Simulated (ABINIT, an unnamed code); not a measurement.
# SiTe2 (Fm-3m): zone-centre phonons, part 2 of 2

Aim: the zone-centre modes of SiTe2 (Fm-3m).

ABINIT 10.8.3; DFT LDA, scalar-relativistic, plane waves, HGH norm-conserving pseudopotentials.

So far. Step 2 (Relaxation): The volume changes by +2.1 % from the cell with which this run began. Step 4 (Linear response at Γ): The acoustic modes at Γ come out as far as 1.1 cm⁻¹ from zero, where they should vanish, a small numerical error. The relaxed cell has a = 6.839 Å (conventional setting).

The structure was built from a prototype and need not be the compound's stable phase.

**5. Zone-centre analysis**

anaddb reads the merged derivatives and imposes the acoustic sum rule.

File anaddb.abi:

```
ddb_filepath "gamma_DDB"
output_file "anaddb.abo"
outdata_prefix "anaddb"
asr 1
chneut 1
enunit 2
eivec 1
nph1l 1
qph1l 0.0 0.0 0.0 1.0
```

File mrgddb.in:

```
gamma_DDB
merged
2
dfpt_gammao_DDB
gso_DDB
```

Run with:

```sh
mrgddb < mrgddb.in > mrgddb.log
OMP_NUM_THREADS=1 anaddb anaddb.abi > anaddb.log
```

anaddb.abo, the main output file:

```text
-outvars_anaddb: echo values of input variables ----------------------

 Miscellaneous information :
      enunit         2
       eivec         1
         asr         1
 First list of wavevector (reduced coord.) :
       nph1l         1
       qph1l
                     0.00000000E+00  0.00000000E+00  0.00000000E+00    1.000E+00

================================================================================

 read the DDB information and perform some checks

  ==== Info on the Cryst% object ====
 Real(R)+Recip(G) space primitive vectors, cartesian coordinates (Bohr,Bohr^-1):
 R(1)=  0.0000000  6.4623576  6.4623576  G(1)= -0.0773711  0.0773711  0.0773711
 R(2)=  6.4623576  0.0000000  6.4623576  G(2)=  0.0773711 -0.0773711  0.0773711
 R(3)=  6.4623576  6.4623576  0.0000000  G(3)=  0.0773711  0.0773711 -0.0773711
 Unit cell volume ucvol=  5.3976281E+02 bohr^3
 Angles (23,13,12)=  6.00000000E+01  6.00000000E+01  6.00000000E+01 degrees
 Time-reversal symmetry is present
 Reduced atomic positions [iatom, xred, symbol]:
    1)    0.0000000  0.0000000  0.0000000  Si
    2)    0.2500000  0.2500000  0.2500000  Te
    3)    0.7500000  0.7500000  0.7500000  Te

 DDB file with 3 blocks has been read.

================================================================================

 Treat the first list of vectors

  Phonon wavevector (reduced coordinates) :  0.00000  0.00000  0.00000
 Phonon energies in Hartree :
  -1.027521E-08 -1.014087E-08  0.000000E+00  4.350288E-04  4.350288E-04
   4.350288E-04  4.514629E-04  4.514629E-04  4.514629E-04
 Phonon energies in meV     :
- -2.796026E-04 -2.759471E-04  0.000000E+00  1.183774E+01  1.183774E+01
-  1.183774E+01  1.228493E+01  1.228493E+01  1.228493E+01
 Phonon frequencies in cm-1    :
- -2.255147E-03 -2.225663E-03  0.000000E+00  9.547779E+01  9.547779E+01
-  9.547779E+01  9.908465E+01  9.908465E+01  9.908465E+01
 Phonon frequencies in Thz     :
- -6.760761E-05 -6.672371E-05  0.000000E+00  2.862352E+00  2.862352E+00
-  2.862352E+00  2.970483E+00  2.970483E+00  2.970483E+00
 Phonon energies in Kelvin  :
- -3.244653E-03 -3.202233E-03  0.000000E+00  1.373712E+02  1.373712E+02
-  1.373712E+02  1.425607E+02  1.425607E+02  1.425607E+02

 Eigendisplacements
 (will be given, for each mode : in cartesian coordinates
   for each atom the real part of the displacement vector,
   then the imaginary part of the displacement vector - absolute values smaller than 1.0d-7 are set to zero)
  Mode number    1   Energy   -1.027521E-08
 Attention : low frequency mode.
   (Could be unstable or acoustic mode)
-  1  0.00000000E+00  0.00000000E+00  1.39167663E-03
-     0.00000000E+00  0.00000000E+00  0.00000000E+00
-  2  0.00000000E+00  0.00000000E+00  1.39156793E-03
-     0.00000000E+00  0.00000000E+00  0.00000000E+00
-  3  0.00000000E+00  0.00000000E+00  1.39156793E-03
-     0.00000000E+00  0.00000000E+00  0.00000000E+00
  Mode number    2   Energy   -1.014087E-08
 Attention : low frequency mode.
   (Could be unstable or acoustic mode)
-  1  0.00000000E+00  1.39167663E-03  0.00000000E+00
-     0.00000000E+00  0.00000000E+00  0.00000000E+00
-  2  0.00000000E+00  1.39156793E-03  0.00000000E+00
-     0.00000000E+00  0.00000000E+00  0.00000000E+00
-  3  0.00000000E+00  1.39156793E-03  0.00000000E+00
-     0.00000000E+00  0.00000000E+00  0.00000000E+00
  Mode number    3   Energy    0.000000E+00
 Attention : low frequency mode.
   (Could be unstable or acoustic mode)
-  1  1.39167663E-03  0.00000000E+00  0.00000000E+00
-     0.00000000E+00  0.00000000E+00  0.00000000E+00
-  2  1.39156793E-03  0.00000000E+00  0.00000000E+00
-     0.00000000E+00  0.00000000E+00  0.00000000E+00
-  3  1.39156793E-03  0.00000000E+00  0.00000000E+00
-     0.00000000E+00  0.00000000E+00  0.00000000E+00
  Mode number    4   Energy    4.350288E-04
-  1  0.00000000E+00  0.00000000E+00  0.00000000E+00
-     0.00000000E+00  0.00000000E+00  0.00000000E+00
-  2  0.00000000E+00  0.00000000E+00 -1.46615408E-03
-     0.00000000E+00  0.00000000E+00  0.00000000E+00
-  3  0.00000000E+00  0.00000000E+00  1.46615408E-03
-     0.00000000E+00  0.00000000E+00  0.00000000E+00
  Mode number    5   Energy    4.350288E-04
-  1  0.00000000E+00  0.00000000E+00  0.00000000E+00
-     0.00000000E+00  0.00000000E+00  0.00000000E+00
-  2  0.00000000E+00 -1.46615408E-03  0.00000000E+00
-     0.00000000E+00  0.00000000E+00  0.00000000E+00
-  3  0.00000000E+00  1.46615408E-03  0.00000000E+00
-     0.00000000E+00  0.00000000E+00  0.00000000E+00
  Mode number    6   Energy    4.350288E-04
-  1  0.00000000E+00  0.00000000E+00  0.00000000E+00
-     0.00000000E+00  0.00000000E+00  0.00000000E+00
-  2  1.46615408E-03  0.00000000E+00  0.00000000E+00
-     0.00000000E+00  0.00000000E+00  0.00000000E+00
-  3 -1.46615408E-03  0.00000000E+00  0.00000000E+00
-     0.00000000E+00  0.00000000E+00  0.00000000E+00
  Mode number    7   Energy    4.514629E-04
-  1  0.00000000E+00  0.00000000E+00 -4.19472668E-03
-     0.00000000E+00  0.00000000E+00  0.00000000E+00
-  2  0.00000000E+00  0.00000000E+00  4.61677894E-04
-     0.00000000E+00  0.00000000E+00  0.00000000E+00
-  3  0.00000000E+00  0.00000000E+00  4.61677894E-04
-     0.00000000E+00  0.00000000E+00  0.00000000E+00
  Mode number    8   Energy    4.514629E-04
-  1  0.00000000E+00 -4.19472668E-03  0.00000000E+00
-     0.00000000E+00  0.00000000E+00  0.00000000E+00
-  2  0.00000000E+00  4.61677894E-04  0.00000000E+00
-     0.00000000E+00  0.00000000E+00  0.00000000E+00
-  3  0.00000000E+00  4.61677894E-04  0.00000000E+00
-     0.00000000E+00  0.00000000E+00  0.00000000E+00
  Mode number    9   Energy    4.514629E-04
-  1  4.19472668E-03  0.00000000E+00  0.00000000E+00
-     0.00000000E+00  0.00000000E+00  0.00000000E+00
-  2 -4.61677894E-04  0.00000000E+00  0.00000000E+00
-     0.00000000E+00  0.00000000E+00  0.00000000E+00
-  3 -4.61677894E-04  0.00000000E+00  0.00000000E+00
-     0.00000000E+00  0.00000000E+00  0.00000000E+00

 Analysis of degeneracies and characters (maximum tolerance=1.00E-06 a.u.)
 For each vibration mode, or group of modes if degenerate,
 the characters are given for each symmetry operation (see the list in the log file).
 Symmetry characters of vibration mode #   1
       degenerate with vibration modes #   2 to    3
  3.0 -3.0 -1.0  1.0 -1.0  1.0 -1.0  1.0  1.0 -1.0 -1.0  1.0  1.0 -1.0 -1.0  1.0
 -0.0  0.0  0.0 -0.0 -0.0  0.0  0.0 -0.0  1.0 -1.0 -1.0  1.0 -1.0  1.0  1.0 -1.0
 -0.0  0.0 -0.0  0.0  0.0 -0.0  0.0 -0.0  1.0 -1.0  1.0 -1.0 -1.0  1.0 -1.0  1.0
 Symmetry characters of vibration mode #   4
       degenerate with vibration modes #   5 to    6
  3.0  3.0 -1.0 -1.0 -1.0 -1.0 -1.0 -1.0  1.0  1.0 -1.0 -1.0  1.0  1.0 -1.0 -1.0
  0.0  0.0 -0.0 -0.0  0.0  0.0  0.0  0.0  1.0  1.0 -1.0 -1.0 -1.0 -1.0  1.0  1.0
  0.0  0.0  0.0  0.0 -0.0 -0.0 -0.0 -0.0  1.0  1.0  1.0  1.0 -1.0 -1.0 -1.0 -1.0
 Symmetry characters of vibration mode #   7
       degenerate with vibration modes #   8 to    9
  3.0 -3.0 -1.0  1.0 -1.0  1.0 -1.0  1.0  1.0 -1.0 -1.0  1.0  1.0 -1.0 -1.0  1.0
 -0.0  0.0  0.0 -0.0 -0.0  0.0  0.0 -0.0  1.0 -1.0 -1.0  1.0 -1.0  1.0  1.0 -1.0
 -0.0  0.0 -0.0  0.0  0.0 -0.0  0.0 -0.0  1.0 -1.0  1.0 -1.0 -1.0  1.0 -1.0  1.0
-
```

Read from the output:

- lowest optical zone-centre mode: 95.48 cm⁻¹

No LO-TO term; unit eigenvectors of the mass-weighted matrix, from anaddb's displacements. The modes at Γ (shares of kinetic energy by element, %):

```csv
mode,frequency (cm⁻¹),symmetry,Si %,Te %
1,0.0,acoustic,10,90
2,0.0,acoustic,10,90
3,0.0,acoustic,10,90
4,95.5,T2g,0,100
5,95.5,T2g,0,100
6,95.5,T2g,0,100
7,99.1,T1u,90,10
8,99.1,T1u,90,10
9,99.1,T1u,90,10
```

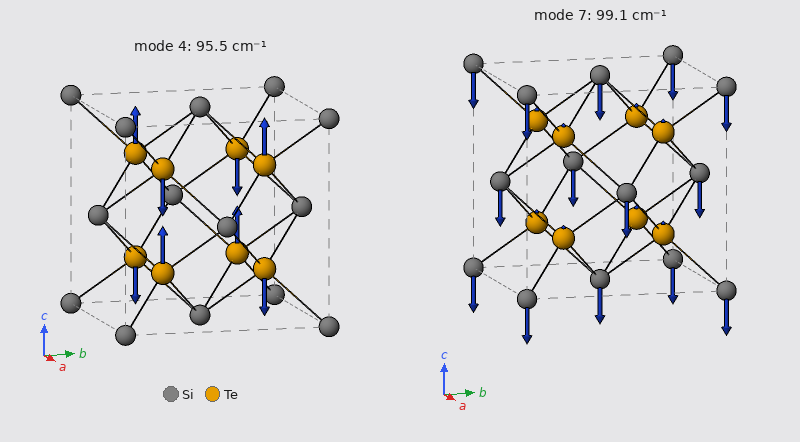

Displacement patterns of modes 4 and 7 at Γ; arrows are exaggerated. Some periodic images of atoms are drawn too.

The rule moves no optical mode by more than 0.1 cm⁻¹.

**6. Cross-check with the unnamed code**

The same cell goes through another code, with its own cutoff. The potentials differ.

This step: DFT LDA, scalar-relativistic, plane waves, PseudoDojo norm-conserving pseudopotentials (unnamed code).

File input.yaml:

```yaml
crystal:
  lattice:
    - [0.0, 3.4197323684, 3.4197323684]
    - [3.4197323684, 0.0, 3.4197323684]
    - [3.4197323684, 3.4197323684, 0.0]
  atoms:
    - { symbol: Si, position: [0.0, 0.0, 0.0] }
    - { symbol: Te, position: [0.25, 0.25, 0.25] }
    - { symbol: Te, position: [0.75, 0.75, 0.75] }
kpoints:
  mp_grid: { grid: [8, 8, 8] }
hamiltonian:
  xc: lda
  pseudopotentials: { kind: nc, accuracy: standard }
scf:
  occupations: { method: fermi_dirac, width: 0.27211 }
output:
  eigenvalues: true
phonons:
  method: dfpt
```

Run with:

```sh
dft run input.yaml --threads 2 --pin off --max-ram 4096MiB --backend cpu --events-out ev --progress --plain --runs-dir out
```

The log of the run:

```text
band count auto-derived: 24 (N_el = 36.0; filled up to band 18; 22 by the electrons, moments and atoms)
zone centre: on kpoints.mp_grid the ground state, and the responses unless they are solved on pairs of k-points, stand on 59 of the mesh's 512 k-points, reduced under 8 symmetry operations, with k and −k counted as one. Each operation leaves every solved displacement unchanged or reverses it
Engine: dft, aarch64-unknown-linux-gnu
Pseudopotentials: kind: nc
Pseudopotential: Si, nc, valence charge 4, recommended cutoff 435.38218 eV (normal), Si.nc.paw (PseudoDojo's, or run here from an input of PseudoDojo's; its table is named by hamiltonian.pseudopotentials.accuracy)
Pseudopotential: Te, nc, valence charge 16, recommended cutoff 1120 eV (normal), Te.nc.paw (PseudoDojo's, or run here from an input of PseudoDojo's; its table is named by hamiltonian.pseudopotentials.accuracy)
Functional definition: SPW92
  exchange = slater_x
  correlation = pw_c
Crystal: 3 atoms, lattice volume = 79.985 Å³
Basis set: ecut = 1120 eV, 6855 PW (Γ), exchange–correlation on 108×108×108 points (8 copies of the dense FFT grid, shifted against one another)
Bands: 24, of which v1, the nominal top of the filled ones, is band 18 counted from 1 (17 counted from 0)
Symmetry: 48 space group operations
k-points: 59 of 512 (irreducible under 8 space group operations, time reversal used)
Non-local potential: Si, projectors of the file, l = 0: 2, l = 1: 2, l = 2: 2
Non-local potential: Te, projectors of the file, l = 0: 3, l = 1: 2, l = 2: 2, l = 3: 2
Initial density: superposition of atomic densities (chi_scale 0.1, normalization cell, long waves kept (reshape's long-wave potential 0.00 eV rms))
Initial wavefunctions: pseudopotential atomic-orbital guess
Functional: x = slater, c = lda
SCF iter   1: F=—  HF=-5805.570689 eV  |F-HF|=—  |Δ(HF+E_count)|=         —  Δρ=1.44e-2  dr2=2.88e-1  ethr=3.10e-3  ⟨swp⟩=6.9  Hψ=6931  notcnv=0
preconditioner: auto → LDOS  [metal: Δε(μ)=0.139 eV  Ē_g=9.049 eV  σ=0.272 eV  W_gap=0.13  n_scr=14 (ndim 8)  ℏωp=16.6 eV  f_vac=0.019  D(μ)=1.93/eV (n_scr^D=14)  β→1.0]
SCF iter   2: F=—  HF=-5805.487126 eV  |F-HF|=—  |Δ(HF+E_count)|=   8.36e-2  Δρ=3.14e-3  dr2=6.38e-3  ethr=7.99e-4  ⟨swp⟩=1.2  Hψ=1905  notcnv=0
SCF iter   3: F=—  HF=-5805.486314 eV  |F-HF|=—  |Δ(HF+E_count)|=   8.12e-4  Δρ=4.20e-4  dr2=1.08e-4  ethr=1.77e-5  ⟨swp⟩=2.1  Hψ=1924  notcnv=0
SCF iter   4: F=—  HF=-5805.486309 eV  |F-HF|=—  |Δ(HF+E_count)|=   5.17e-6  Δρ=7.23e-5  dr2=1.45e-6  ethr=2.99e-7  ⟨swp⟩=2.9  Hψ=2475  notcnv=0
SCF iter   5: F=—  HF=-5805.486243 eV  |F-HF|=—  |Δ(HF+E_count)|=   6.59e-5  Δρ=1.40e-5  dr2=6.57e-8  ethr=4.03e-9  ⟨swp⟩=2.0  Hψ=2431  notcnv=0
SCF iter   6: F=—  HF=-5805.486243 eV  |F-HF|=—  |Δ(HF+E_count)|=   2.54e-8  Δρ=1.40e-6  dr2=7.46e-10  ethr=1.83e-10  ⟨swp⟩=2.4  Hψ=2457  notcnv=0
SCF iter   7: F=-5805.486243 eV  HF=-5805.486243 eV  |F-HF|=3.64e-12  |Δ(HF+E_count)|=  2.08e-10  Δρ=1.21e-7  dr2=8.88e-12  ethr=1.00e-12  ⟨swp⟩=7.4  Hψ=9718  notcnv=0
SCF 1 converged in 7 iterations: F = -5805.486243 eV  dr2 = 8.88e-12
DFPT response loops at Γ: preconditioner auto → Kerker (q_TF=auto, 2.388 Å⁻¹) (partly filled bands, converged f_vac=0.025); β = 1.00, the filter's whole step (`scf.mixing.beta` (0.50) is not read by the response loops under this deck's `scf.mixing.preconditioner`; to damp them name `kerker` or `kerker_dos`, under which they read `scf.mixing.beta`, and type it under 1.00, their step now; both keys bind the ground state too); Broyden in place of MSR1
SCF converged after 7 iterations
Free energy (F): -5805.486243 eV
Harris-Foulkes:  -5805.486243 eV  (|F-HF|=3.64e-12)
Internal energy: -5805.014845 eV  (E = F + TS)
E sigma→0 (E₀):  -5805.250544 eV
Entropy (-TS):   -0.471397 eV (-157.132 meV/atom)
Fermi energy:    9.532409 eV
--- Per-component energies (eV) ---
  E_band       = -485.998587
  E_kinetic    = 3131.197895
  E_local      = -4141.734676  (includes V_loc(G=0)·N_el)
  E_nonlocal   = -1554.555947
  E_hartree    = 1470.042181
  E_xc         = -1358.157130
  E_vxc        = -860.990379  (∫ρ·V_xc dr)
  E_ewald      = -3351.807170
  E_smearing   = -0.471397  (= −TS)
  E_closure    = 0.000000  (closes the sum)
  Σ components = -5805.486243   (vs F -5805.486243, Δ=0.00e0)
--- Band table (eV; the first three rows and the last of 59) ---
  k-point 0: bands = [... 14 lower, 6.0577, 6.0577, 7.5463, 7.5463, 7.5463, 10.9991, 10.9991, 10.9991, ... 2 higher]
  k-point 1: bands = [... 14 lower, 5.9807, 6.0349, 7.5463, 7.5463, 8.5879, 10.9360, 10.9360, 10.9544, ... 2 higher]
  k-point 2: bands = [... 14 lower, 5.8535, 6.3645, 7.3961, 7.3961, 9.7226, 11.2115, 11.2115, 11.6425, ... 2 higher]
  k-point 58: bands = [... 14 lower, 6.4635, 6.4635, 8.3776, 10.5823, 11.0271, 11.0506, 13.0315, 13.0315, ... 2 higher]
--- Phonons (Γ-DFPT): 2 representative perturbations + reference, on 59 of 512 k-points (Σ response iterations 6) ---
  k mesh reduced under 8 symmetry operations, with k and −k counted as one. Each operation leaves every solved displacement unchanged or reverses it
  ASR residual: 1.372e-4 → 0.000e0 eV/Å²; symmetrization residual: 1.010e-5 eV/Å²
  ASR residual per site (eV/Å²): 1.28e-4 1.37e-4 1.37e-4
  Γ frequencies (cm⁻¹): 0.00 0.00 0.00 93.36 93.36 93.36 98.55 98.55 98.55
  non-analytic LO–TO correction: not included (Born effective charges unavailable; polar crystals: no LO–TO splitting at Γ)
```

It took 76 s on 2 threads; peak memory 1.7 GiB; 2.3 min of CPU time.

This step gave:

```
sum-rule residual before enforcement             : 1.37e-4 eV/Å²
highest optical zone-centre mode (no LO-TO term) : 98.55 cm⁻¹
lowest optical zone-centre mode                  : 93.36 cm⁻¹
```

**7. Side by side: ABINIT HGH and the unnamed code, PseudoDojo**

Worked out from the results:

| Item | Value |
| --- | --- |
| root-mean-square difference | 1.55 cm⁻¹ |
| largest difference | 2.12 cm⁻¹ |

Frequencies side by side, by row:

```csv
q (reciprocal lattice),mode,ABINIT HGH (cm⁻¹),"unnamed code, PseudoDojo (cm⁻¹)"
0 0 0,1,0,0
0 0 0,2,0,0
0 0 0,3,0,0
0 0 0,4,95.48,93.36
0 0 0,5,95.48,93.36
0 0 0,6,95.48,93.36
0 0 0,7,99.08,98.55
0 0 0,8,99.08,98.55
0 0 0,9,99.08,98.55
```

At the zone centre the largest difference (acoustic modes at Γ apart) is 2 % of the highest mode.

**8. Outcome**

- space group after relaxation: Fm-3m
- volume per atom: 26.7 Å³
- highest optical zone-centre mode (no LO-TO term): 99.1 cm⁻¹
- lowest optical zone-centre mode: 95.5 cm⁻¹
- imaginary optical modes at the zone centre (no q mesh in this session): none
- largest difference from the unnamed code, PseudoDojo: 2.12 cm⁻¹

**Reading.** At the LDA level the optical modes of SiTe2 (Fm-3m) at the zone centre run from 95 to 99 cm⁻¹. ABINIT HGH and the unnamed code, PseudoDojo differ by 1.6 cm⁻¹ in the root mean square and by 2.1 cm⁻¹ at most, 2.1 % of the highest mode compared (acoustic modes at Γ left out); the two use different potentials, and the cell was not relaxed for the second set. These are harmonic frequencies: anharmonic shifts and widths and the lattice's thermal expansion are left out. The Fermi-Dirac smearing of 0.01 Ha is an electronic temperature of 3158 K, which adds a pressure of its own and can shift the volume and soft modes. Spin-orbit coupling is left out, which can matter for the heavy elements here. In a metal the frequencies hang on the k mesh and the smearing, most of all near Kohn anomalies. The structure is a hypothetical one, built on a prototype.

[Host names and launcher messages were left out of these logs when they were recorded.]

[Logs are printed without paths, hosts, clocks, repeated set-up lines and the standing remarks that a program may print on its own settings, such as how far it seeks lower states.]

[Hosts, paths, dates, database ids (printed as entryN), source tags and the programs' standing remarks are cut or masked in the printed files.]
